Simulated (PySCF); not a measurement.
**C$_{3}$HF$_{2}$: a changed input and its effect**

System: C$_{3}$HF$_{2}$, charge −1, SMILES [C-]#CC(F)F.
Method of the first run: GIAO PBE0/pcSseg-1 NMR shielding, non-relativistic, gas phase (PySCF 2.14.0).

The geometry comes from this level: GFN2-xTB. Text and figures count atoms from 1; the logs count them from 0 in places.

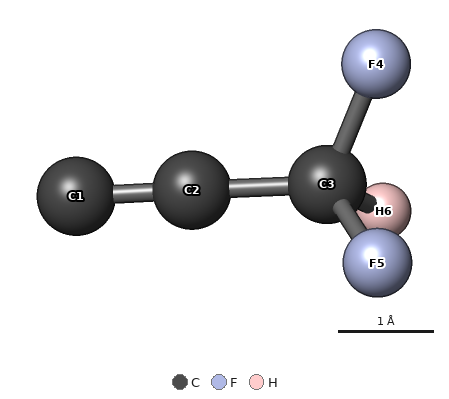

Figure 1. The structure as given in the input (ball-and-stick view, seen at a tilt; atoms are numbered from 1 in the order of the input).

Input, the first run:
```
{"job": {"kind": "nmr", "xc": "PBE0", "basis": "pcSseg-1"}, "charge": -1, "multiplicity": 1}
C      2.264390    -0.023673    -0.041572
C      1.031626    -0.011194    -0.015787
C     -0.399164    -0.002662     0.063489
F     -1.026788     1.168094    -0.430486
F     -1.054151    -1.009367    -0.688728
H     -0.812790    -0.119207     1.091509
```

The first line tells a small driver script what to run in PySCF; the rest is the geometry in Å.

Command:
```bash
OMP_NUM_THREADS=1 python <driver script> task.json out
```

Hardware: 1 CPU thread, shared host.

Output (the first run):
```
coarse grid: 6056 points
cycle   1  E = -313.9833957454  dE =  5.094e-01  |g| = 8.193e-01  |ddm| = 2.370e+00
cycle   2  E = -313.7800281542  dE =  2.034e-01  |g| = 1.288e+00  |ddm| = 3.407e+00
cycle   3  E = -314.1104969186  dE = -3.305e-01  |g| = 2.275e-01  |ddm| = 2.318e+00
cycle   4  E = -314.1224118866  dE = -1.191e-02  |g| = 7.208e-02  |ddm| = 2.629e-01
cycle   5  E = -314.1236257383  dE = -1.214e-03  |g| = 1.837e-02  |ddm| = 1.203e-01
cycle   6  E = -314.1237110508  dE = -8.531e-05  |g| = 3.400e-03  |ddm| = 3.886e-02
cycle   7  E = -314.1237135182  dE = -2.467e-06  |g| = 1.254e-03  |ddm| = 5.721e-03
final grid: 62208 points
cycle   8  E = -314.1685713092  dE = -2.268e-05  |g| = 7.131e-03  |ddm| = 2.272e-02
cycle   9  E = -314.1685630893  dE =  8.220e-06  |g| = 1.050e-02  |ddm| = 1.969e-02
cycle  10  E = -314.1685814414  dE = -1.835e-05  |g| = 8.402e-04  |ddm| = 7.416e-03
cycle  11  E = -314.1685815569  dE = -1.155e-07  |g| = 5.398e-04  |ddm| = 2.385e-03
cycle  12  E = -314.1685816301  dE = -7.326e-08  |g| = 1.391e-04  |ddm| = 8.063e-04
cycle  13  E = -314.1685816346  dE = -4.422e-09  |g| = 1.695e-05  |ddm| = 1.289e-04
cycle  14  E = -314.1685816346  dE = -5.616e-11  |g| = 7.859e-06  |ddm| = 1.797e-05
converged SCF energy = -314.1685816346

GIAO shielding tensors (ppm)
atom      isotropic    diamagn.    paramagn.     s11        s22        s33       span
  0 C      -26.456     282.669    -309.125   -156.574   -131.328    208.534    365.108
  1 C       86.590     261.850    -175.259    -18.800    -14.607    293.177    311.976
  2 C       75.444     235.832    -160.388     52.349     80.251     93.734     41.385
  3 F      262.320     475.032    -212.712    114.428    308.851    363.681    249.253
  4 F      262.358     475.028    -212.670    114.520    308.911    363.642    249.122
  5 H       25.149      27.681      -2.532     22.628     23.676     29.142      6.513
```

For the second run the input was changed thus:
```diff
-"basis": "pcSseg-1"
+"basis": "6-31G*"
+"pop": true
```

What does this change do to the results?

The total energy of the second run is 2.0 kcal/mol higher, which measures the change of settings and not a stability. The HOMO goes from −1.41 to −0.69 eV. The LUMO goes from 5.85 to 6.74 eV. Of all shieldings, the largest change is that of C1, by +28.7 ppm. The number of SCF iterations is the same. The basis functions go from 90 to 72.

Output (the second run):
```
coarse grid: 6056 points
cycle   1  E = -314.0243024969  dE =  5.399e-01  |g| = 8.516e-01  |ddm| = 2.632e+00
cycle   2  E = -313.8109197106  dE =  2.134e-01  |g| = 1.311e+00  |ddm| = 2.359e+00
cycle   3  E = -314.1600956590  dE = -3.492e-01  |g| = 2.483e-01  |ddm| = 1.566e+00
cycle   4  E = -314.1747923973  dE = -1.470e-02  |g| = 7.704e-02  |ddm| = 2.606e-01
cycle   5  E = -314.1762306436  dE = -1.438e-03  |g| = 1.795e-02  |ddm| = 8.027e-02
cycle   6  E = -314.1763172492  dE = -8.661e-05  |g| = 2.925e-03  |ddm| = 2.392e-02
cycle   7  E = -314.1763192174  dE = -1.968e-06  |g| = 1.022e-03  |ddm| = 4.462e-03
final grid: 62208 points
cycle   8  E = -314.1654289907  dE = -1.798e-05  |g| = 8.478e-03  |ddm| = 1.731e-02
cycle   9  E = -314.1654175076  dE =  1.148e-05  |g| = 1.215e-02  |ddm| = 1.728e-02
cycle  10  E = -314.1654432244  dE = -2.572e-05  |g| = 1.000e-03  |ddm| = 9.061e-03
cycle  11  E = -314.1654434204  dE = -1.960e-07  |g| = 6.113e-04  |ddm| = 1.583e-03
cycle  12  E = -314.1654435185  dE = -9.814e-08  |g| = 7.856e-05  |ddm| = 5.585e-04
cycle  13  E = -314.1654435200  dE = -1.415e-09  |g| = 1.900e-05  |ddm| = 1.286e-04
cycle  14  E = -314.1654435200  dE = -8.038e-11  |g| = 6.658e-06  |ddm| = 2.394e-05
converged SCF energy = -314.1654435200

GIAO shielding tensors (ppm)
atom      isotropic    diamagn.    paramagn.     s11        s22        s33       span
  0 C        2.215     287.615    -285.400   -117.966    -90.524    215.134    333.100
  1 C      106.987     250.616    -143.628     13.652     14.910    292.400    278.749
  2 C       92.899     242.674    -149.775     71.059     98.272    109.368     38.309
  3 F      287.585     472.257    -184.672    153.950    333.736    375.069    221.119
  4 F      287.619     472.254    -184.635    154.035    333.788    375.034    220.999
  5 H       25.998      28.374      -2.375     23.881     24.459     29.654      5.773
```

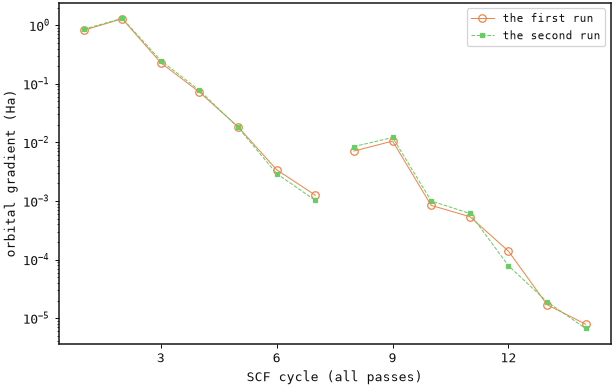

Figure 2. Convergence of the two runs: orbital gradient against the SCF cycle. A break in a curve parts two SCF passes (coarse and final grid). The first run takes 14 cycles in all, and the second run takes 14.

The two runs side by side:

| quantity | the first run | the second run |
| --- | --- | --- |
| outcome | converged | converged |
| total energy (hartree) | −314.168582 | −314.165444 |
| HOMO (eV) | −1.41 | −0.69 |
| LUMO (eV) | 5.85 | 6.74 |
| shielding of C1 (ppm) | −26.5 | 2.2 |
| shielding of C2 (ppm) | 86.6 | 107.0 |
| shielding of C3 (ppm) | 75.4 | 92.9 |
| shielding of F4 (ppm) | 262.3 | 287.6 |
| shielding of F5 (ppm) | 262.4 | 287.6 |
| shielding of H6 (ppm) | 25.1 | 26.0 |
| SCF iterations | 14 | 14 |
| basis functions | 90 | 72 |
| wall time (shared host) | 9.9 s | 8.8 s |

Hardware for the timed runs behind this: one thread of Intel Xeon at 2.5 GHz. The machines were shared with other jobs.
